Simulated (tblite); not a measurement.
# C$_{5}$H$_{8}$BClSi (charge +1): geometry relaxation (part 1 of 2)

C$_{5}$H$_{8}$BClSi, charge +1, multiplicity 2, SMILES [CH2+][C]1C=C(CCl)B[SiH2]1, computed with GFN2-xTB geometry optimisation, gas phase (tblite 0.8.0).

It belongs to a series of runs on one base structure; here: electron removed.

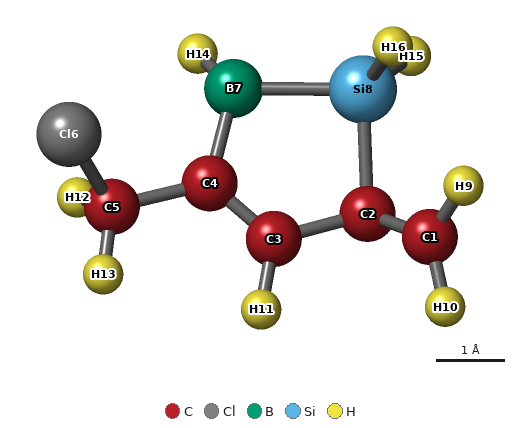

*The structure as given in the input (ball-and-stick view, seen at a tilt; atoms are numbered from 1 in the order of the input).*

Summary

| quantity | value |
| --- | --- |
| outcome | converged |
| total energy | −592.1442 eV |
| hardware | 1 CPU thread, shared host |
| wall time | 0.87 s |
| peak memory | 0.18 GiB |

Input file
```
{"job": {"kind": "relax", "xc": "GFN2-xTB", "basis": "xTB"}, "charge": 1, "multiplicity": 2}
C     -2.149000     0.079400    -1.443100
C     -1.327900    -0.600100    -0.413700
C      0.112900    -0.586700    -0.716900
C      0.973000    -0.217200     0.146800
C      2.470900    -0.192400    -0.127400
Cl     3.079700     1.453900     0.077300
B      0.449700     0.185900     1.552500
Si    -1.448100     0.349400     1.185700
H     -2.682200     1.004700    -1.238300
H     -2.260400    -0.340400    -2.444700
H      0.424800    -0.894100    -1.765700
H      2.910200    -0.903000     0.623200
H      2.718900    -0.495500    -1.130800
H      0.875800    -0.246300     2.570000
H     -2.280300    -0.309500     2.193300
H     -1.875500     1.720900     0.920300
```

The first line tells a small driver script what to run in tblite; the rest is the geometry in Å.

Run as:
```bash
OMP_NUM_THREADS=1 python <driver script> task.json out
```

The program's output
```
step      E/eV     max force
  0    -589.79001    6.824
  1    -590.53297    3.317
  2    -590.84093    2.197
  3    -591.17221    2.977
  4    -591.32325    1.365
  5    -591.49020    0.984
  6    -591.55896    1.091
  7    -591.64916    0.959
  8    -591.71830    0.737
  9    -591.77906    0.552
 10    -591.81616    0.625
 11    -591.85137    0.609
 12    -591.89044    0.588
 13    -591.91944    0.359
 14    -591.93992    0.360
 15    -591.95812    0.405
 16    -591.97582    0.316
 17    -591.99055    0.339
 18    -592.00198    0.228
 19    -592.01088    0.219
 20    -592.01884    0.260
 21    -592.02609    0.236
 22    -592.03188    0.198
 23    -592.03594    0.143
 24    -592.04018    0.198
 25    -592.04516    0.274
 26    -592.05198    0.287
 27    -592.05821    0.184
 28    -592.06298    0.179
 29    -592.06764    0.186
 30    -592.07297    0.254
 31    -592.07883    0.280
 32    -592.08420    0.202
 33    -592.08815    0.186
 34    -592.09110    0.155
 35    -592.09386    0.139
 36    -592.09645    0.109
 37    -592.09899    0.137
 38    -592.10208    0.168
 39    -592.10594    0.196
 40    -592.11030    0.169
 41    -592.11438    0.167
 42    -592.11775    0.174
 43    -592.12014    0.145
 44    -592.12185    0.098
 45    -592.12281    0.071
 46    -592.12350    0.068
 47    -592.12418    0.080
 48    -592.12484    0.081
 49    -592.12538    0.065
 50    -592.12581    0.058
 51    -592.12628    0.060
 52    -592.12689    0.077
 53    -592.12753    0.063
 54    -592.12798    0.042
 55    -592.12828    0.049
 56    -592.12856    0.049
 57    -592.12885    0.043
 58    -592.12910    0.035
 59    -592.12927    0.029
 60    -592.12940    0.027
 61    -592.12957    0.038
 62    -592.12979    0.049
 63    -592.13005    0.042
 64    -592.13029    0.044
 65    -592.13054    0.039
 66    -592.13083    0.043
 67    -592.13115    0.049
 68    -592.13140    0.039
 69    -592.13155    0.034
 70    -592.13165    0.030
 71    -592.13178    0.033
 72    -592.13198    0.041
 73    -592.13220    0.048
 74    -592.13240    0.039
 75    -592.13255    0.039
 76    -592.13271    0.039
 77    -592.13297    0.052
 78    -592.13340    0.072
 79    -592.13390    0.063
 80    -592.13435    0.058
 81    -592.13475    0.055
 82    -592.13527    0.055
 83    -592.13578    0.067
 84    -592.13644    0.057
 85    -592.13704    0.072
 86    -592.13792    0.084
 87    -592.13878    0.117
 88    -592.14032    0.087
 89    -592.14102    0.081
 90    -592.14155    0.047
 91    -592.14173    0.045
 92    -592.14203    0.043
 93    -592.14227    0.041
 94    -592.14251    0.038
 95    -592.14270    0.035
 96    -592.14290    0.035
 97    -592.14309    0.040
 98    -592.14324    0.029
 99    -592.14335    0.025
100    -592.14344    0.027
101    -592.14351    0.031
102    -592.14359    0.021
103    -592.14371    0.023
104    -592.14377    0.025
105    -592.14383    0.019
106    -592.14387    0.017
107    -592.14389    0.017
108    -592.14393    0.017
109    -592.14399    0.022
110    -592.14407    0.023
111    -592.14414    0.017
112    -592.14418    0.008
```

Trajectory as extended XYZ (Å, eV, eV/Å), 14 of the 113 frames kept, from step=0 to step=112
```
16
Properties=species:S:1:pos:R:3:forces:R:3 step=0 energy=-589.79001
C    -2.1490    0.0794   -1.4431    2.1340  -2.3470   2.0440
C    -1.3279   -0.6001   -0.4137   -0.8720   4.0270  -4.0940
C     0.1129   -0.5867   -0.7169   -3.2950  -3.0300  -5.1500
C     0.9730   -0.2172    0.1468    3.4670   1.6910   3.4990
C     2.4709   -0.1924   -0.1274   -0.4030  -0.7630   0.9810
Cl    3.0797    1.4539    0.0773    0.1670   0.1540   0.1560
B     0.4497    0.1859    1.5525    0.9090  -1.4360   0.1480
Si   -1.4481    0.3494    1.1857   -1.4650   0.5830   1.9410
H    -2.6822    1.0047   -1.2383   -0.3710  -0.7670   0.1730
H    -2.2604   -0.3404   -2.4447    0.3000   0.2260   0.3140
H     0.4248   -0.8941   -1.7657   -0.4870   0.2100   1.1810
H     2.9102   -0.9030    0.6232    0.0840   0.7300  -0.5880
H     2.7189   -0.4955   -1.1308    0.0210  -0.2240  -0.3390
H     0.8758   -0.2463    2.5700    0.0640   0.7450  -0.3420
H    -2.2803   -0.3095    2.1933   -0.1200   0.0210  -0.0130
H    -1.8755    1.7209    0.9203   -0.1320   0.1790   0.0880
16
Properties=species:S:1:pos:R:3:forces:R:3 step=9 energy=-591.77906
C    -2.1503    0.1056   -1.4804   -0.2150  -0.1370  -0.0270
C    -1.2156   -0.1490   -0.5643   -0.0170   0.0390  -0.0430
C     0.1378   -0.5782   -0.8112   -0.2940  -0.1730   0.0800
C     1.0424   -0.3324    0.1861   -0.1090   0.2090  -0.1910
C     2.5192   -0.2566   -0.1078   -0.2520  -0.2740   0.0610
Cl    3.0832    1.4291    0.1062   -0.0820   0.0200  -0.0420
B     0.4412   -0.0648    1.5501    0.1780   0.2640  -0.1700
Si   -1.5175    0.4384    1.2927    0.0610  -0.0090  -0.1530
H    -2.9763    0.7694   -1.2290    0.0300  -0.5130  -0.2010
H    -2.1480   -0.3407   -2.4772    0.1340   0.4060   0.2310
H     0.3822   -1.0101   -1.7836    0.0190   0.3030   0.2230
H     3.0647   -0.8572    0.6103    0.2660  -0.1670  -0.0300
H     2.7113   -0.5413   -1.1433    0.1630  -0.0440   0.1270
H     0.9571   -0.0883    2.5849   -0.0050  -0.0420   0.1230
H    -2.3858   -0.3371    2.2178    0.1350   0.1960  -0.3100
H    -1.9531    1.8223    1.0372   -0.0120  -0.0770   0.3220
16
Properties=species:S:1:pos:R:3:forces:R:3 step=17 energy=-591.99055
C    -2.1912    0.0511   -1.4887    0.0580   0.1310   0.0180
C    -1.2386   -0.0986   -0.5647    0.0650  -0.1040  -0.0740
C     0.1161   -0.5432   -0.7981   -0.0280   0.1580  -0.1130
C     1.0443   -0.3388    0.1881   -0.0200   0.0490  -0.1390
C     2.5286   -0.3187   -0.1018   -0.1770  -0.1820  -0.0350
Cl    3.0339    1.3844    0.0930    0.1480   0.1640   0.0040
B     0.4873    0.0239    1.5467   -0.0210  -0.0830  -0.0660
Si   -1.4761    0.5039    1.2786   -0.1410  -0.0160  -0.0730
H    -3.1438    0.5216   -1.2661    0.1970  -0.2760  -0.0040
H    -2.0359   -0.2098   -2.5323    0.0100   0.0180   0.1720
H     0.3709   -0.9440   -1.7765   -0.0290   0.0720   0.1320
H     3.1205   -0.9126    0.5927   -0.1110  -0.0160   0.1310
H     2.7675   -0.6137   -1.1219   -0.0950  -0.0260  -0.0770
H     0.9612   -0.0627    2.5987    0.0280   0.0590   0.0730
H    -2.3780   -0.3097    2.1021    0.0290  -0.0780  -0.0140
H    -1.9743    1.8757    1.2388    0.0890   0.1310   0.0640
16
Properties=species:S:1:pos:R:3:forces:R:3 step=26 energy=-592.05198
C    -2.1814    0.0222   -1.4937   -0.0820  -0.0330  -0.0180
C    -1.2360   -0.0782   -0.5602   -0.0360   0.0040  -0.0730
C     0.1242   -0.4652   -0.8176   -0.1500   0.0230  -0.1010
C     1.0331   -0.2873    0.1818    0.0630   0.0110  -0.0240
C     2.5108   -0.3284   -0.0997   -0.1230  -0.1940   0.0120
Cl    3.1060    1.3427    0.0606    0.1960   0.2090  -0.0060
B     0.4676    0.0408    1.5391    0.0580   0.0380   0.0010
Si   -1.4981    0.5169    1.2688    0.0520  -0.0150  -0.0010
H    -3.1846    0.3311   -1.2519    0.0030   0.0060  -0.0740
H    -1.9721   -0.1760   -2.5364   -0.0680  -0.0450   0.0180
H     0.3722   -0.8655   -1.7947    0.0390   0.1090   0.0490
H     3.0353   -0.9393    0.6311    0.0910  -0.0320   0.0250
H     2.7205   -0.6603   -1.1161    0.0300  -0.0350   0.0130
H     0.9506   -0.0145    2.5867    0.0190   0.0120   0.1210
H    -2.3715   -0.3565    2.0475   -0.1200  -0.0700   0.0510
H    -1.8840    1.9264    1.3432    0.0290   0.0110   0.0060
16
Properties=species:S:1:pos:R:3:forces:R:3 step=34 energy=-592.09110
C    -2.2172   -0.0225   -1.5070    0.0140  -0.0040   0.0080
C    -1.2677   -0.0553   -0.5664    0.0720   0.0200  -0.0660
C     0.1166   -0.3655   -0.8324   -0.0080   0.0040  -0.0020
C     1.0248   -0.2184    0.1785    0.0780   0.0260   0.0500
C     2.5101   -0.3332   -0.0827   -0.0910  -0.1240  -0.0150
Cl    3.2653    1.2849    0.0075   -0.0140   0.0590  -0.0170
B     0.4778    0.0671    1.5531   -0.0900  -0.0150  -0.0180
Si   -1.5219    0.4782    1.2783    0.0680   0.0140  -0.0520
H    -3.2418    0.2331   -1.2913    0.0510  -0.0020   0.0370
H    -1.9995   -0.2273   -2.5469    0.0080  -0.0630   0.0400
H     0.3989   -0.7136   -1.8212   -0.0430   0.1350   0.0550
H     3.0000   -0.9558    0.6649   -0.0060  -0.0100   0.0060
H     2.6968   -0.7151   -1.0859    0.0270  -0.0330  -0.0110
H     0.9429    0.0375    2.6146    0.0240   0.0070  -0.0490
H    -2.4259   -0.4059    2.0183   -0.0240   0.0470   0.0020
H    -1.7668    1.9208    1.4073   -0.0660  -0.0620   0.0330
16
Properties=species:S:1:pos:R:3:forces:R:3 step=43 energy=-592.12014
C    -2.2127   -0.0705   -1.5082   -0.0120   0.0110   0.0710
C    -1.2552    0.0177   -0.5810    0.0650  -0.0480  -0.0430
C     0.1374   -0.2290   -0.8544   -0.0010  -0.0600  -0.0670
C     1.0308   -0.1948    0.1765    0.0920   0.0580   0.0300
C     2.5123   -0.3834   -0.0739   -0.1180  -0.0840   0.0000
Cl    3.3153    1.2165   -0.0610   -0.0200  -0.0130  -0.0030
B     0.4698    0.0707    1.5506    0.0070   0.0080  -0.0210
Si   -1.5290    0.4733    1.2827    0.0330   0.0490  -0.0370
H    -3.2467    0.1105   -1.2726   -0.0420   0.0150  -0.0330
H    -1.9958   -0.3350   -2.5355   -0.0090   0.0130   0.0690
H     0.4244   -0.4593   -1.8735    0.0270   0.0680   0.0190
H     2.9733   -0.9951    0.7013    0.0110   0.0490   0.0000
H     2.6880   -0.8205   -1.0580   -0.0040   0.0010   0.0260
H     0.9601    0.0939    2.5997   -0.0010  -0.0200   0.0110
H    -2.4935   -0.3822    1.9698   -0.0170  -0.0790   0.0130
H    -1.7863    1.8963    1.5260   -0.0110   0.0320  -0.0370
16
Properties=species:S:1:pos:R:3:forces:R:3 step=52 energy=-592.12689
C    -2.2181   -0.0718   -1.4915    0.0170  -0.0010   0.0100
C    -1.2461    0.0204   -0.5812   -0.0020   0.0210  -0.0320
C     0.1474   -0.2117   -0.8605   -0.0270  -0.0070  -0.0450
C     1.0345   -0.1958    0.1762    0.0220   0.0290   0.0270
C     2.5110   -0.3978   -0.0718   -0.0680  -0.0290   0.0220
Cl    3.3075    1.2060   -0.0790    0.0060   0.0070  -0.0320
B     0.4684    0.0706    1.5483    0.0130  -0.0140   0.0110
Si   -1.5283    0.4759    1.2829    0.0380   0.0160  -0.0290
H    -3.2519    0.1239   -1.2605    0.0310  -0.0160   0.0120
H    -2.0076   -0.3630   -2.5115   -0.0230   0.0180  -0.0090
H     0.4518   -0.3925   -1.8847   -0.0340   0.0080   0.0240
H     2.9741   -0.9880    0.7169    0.0150  -0.0050  -0.0010
H     2.6837   -0.8527   -1.0480    0.0250   0.0070   0.0340
H     0.9610    0.0875    2.5969   -0.0040  -0.0030   0.0100
H    -2.4862   -0.4019    1.9557   -0.0010  -0.0280   0.0130
H    -1.8088    1.8998    1.5004   -0.0090  -0.0050  -0.0160
```

Hardware: one thread of Arm Neoverse V2. The machine was shared with other jobs.
